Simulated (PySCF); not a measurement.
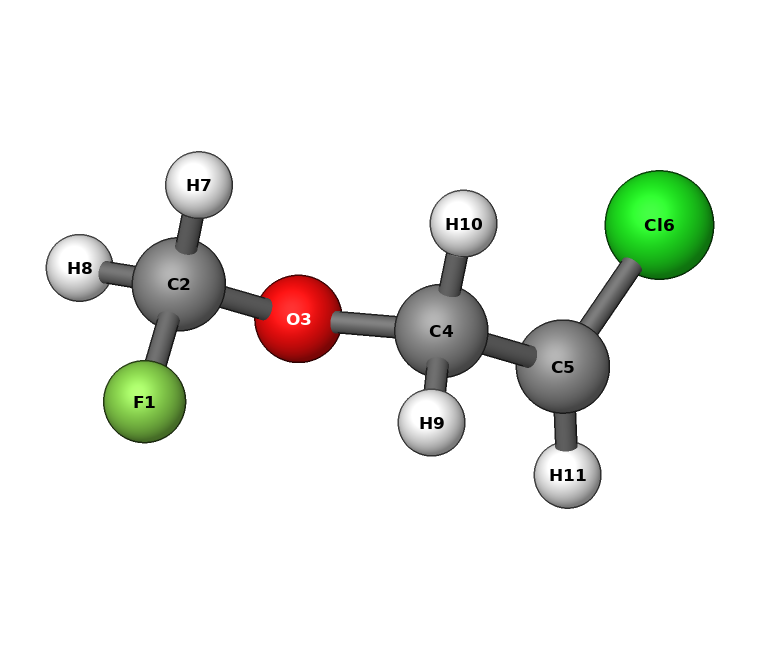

The questions are on Mulliken spin populations. The species is neutral and a spin doublet. The computed structure is the end point of a GFN2-xTB optimisation. No frequency run is at hand to confirm it as a minimum. Level of theory: UKS B3LYP, pcH-1 on C Cl F H O, non-relativistic (PySCF 2.14.0).

Give the Mulliken spin populations atom by atom.

| atom | value (e) |
| --- | --- |
| F1 | 0.00 |
| C2 | 0.01 |
| O3 | 0.03 |
| C4 | −0.05 |
| C5 | 0.92 |
| Cl6 | 0.11 |
| H7 | 0.00 |
| H8 | 0.00 |
| H9 | 0.01 |
| H10 | 0.00 |
| H11 | −0.04 |

Mulliken values depend strongly on the basis set.

The PySCF run behind this (11 atoms in its input) needed 42 s (wall time) on one thread (processor not recorded).
